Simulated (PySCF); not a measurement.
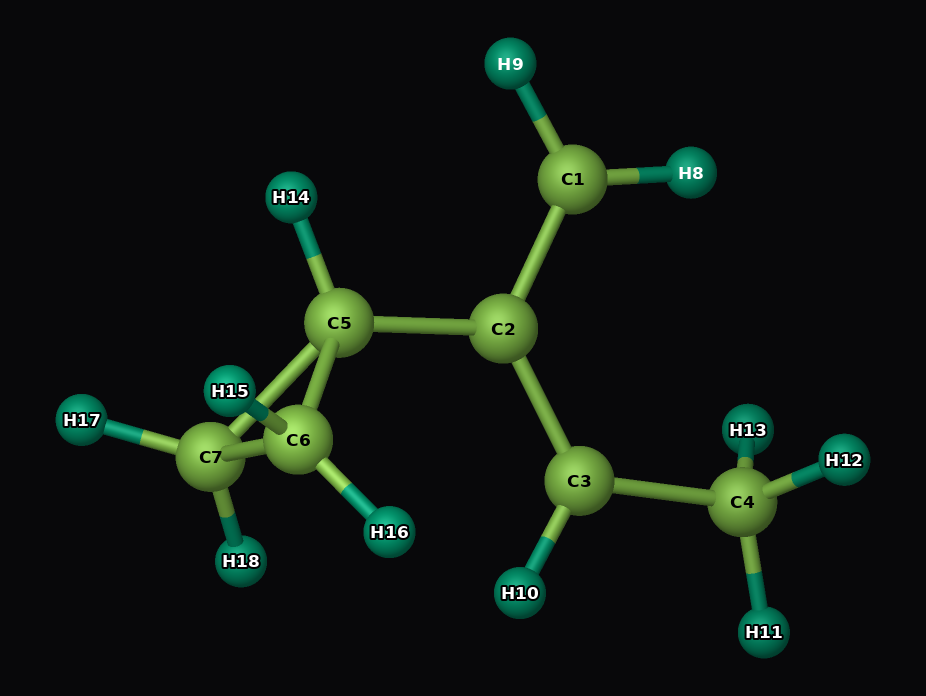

State: neutral, doublet. The geometry was computed by an optimisation with GFN2-xTB. No frequency run is at hand to confirm it as a minimum. Method: UKS B3LYP, pcH-1 on C H, non-relativistic (PySCF 2.14.0). Fermi-contact and spin-dipolar terms alone, no spin-orbit part.

**Which nucleus has the largest dipolar (anisotropic) hyperfine coupling?**

13C at C3: principal values −56.0, −54.0, 110.0 MHz.

List the isotropic and dipolar parts for the nuclei with the largest dipolar parts, one of each equivalent set. Atoms whose distances differ by more than 0.02 Å in this geometry are listed apart.

| atom | isotope | a_iso (MHz) | dipolar part (MHz) |
| --- | --- | --- | --- |
| C3 | 13C | 60.2 | −56.0, −54.0, 110.0 |
| C1 | 13C | 49.3 | −46.8, −44.9, 91.7 |
| C2 | 13C | −47.2 | −27.9, 11.3, 16.6 |
| H10 | 1H | −44.7 | −27.1, −0.3, 27.4 |
| H9 | 1H | −37.9 | −23.0, −0.2, 23.2 |
| H8 | 1H | −36.4 | −19.5, −1.1, 20.6 |
| H11 | 1H | 6.1 | −3.4, −2.9, 6.3 |
| H12 | 1H | 83.0 | −3.4, −2.4, 5.8 |

Cost: the PySCF run behind this (18 atoms in its input) took 59 s on one thread of Arm Neoverse V2, with a peak memory of 0.98 GiB. The host was shared with other jobs.
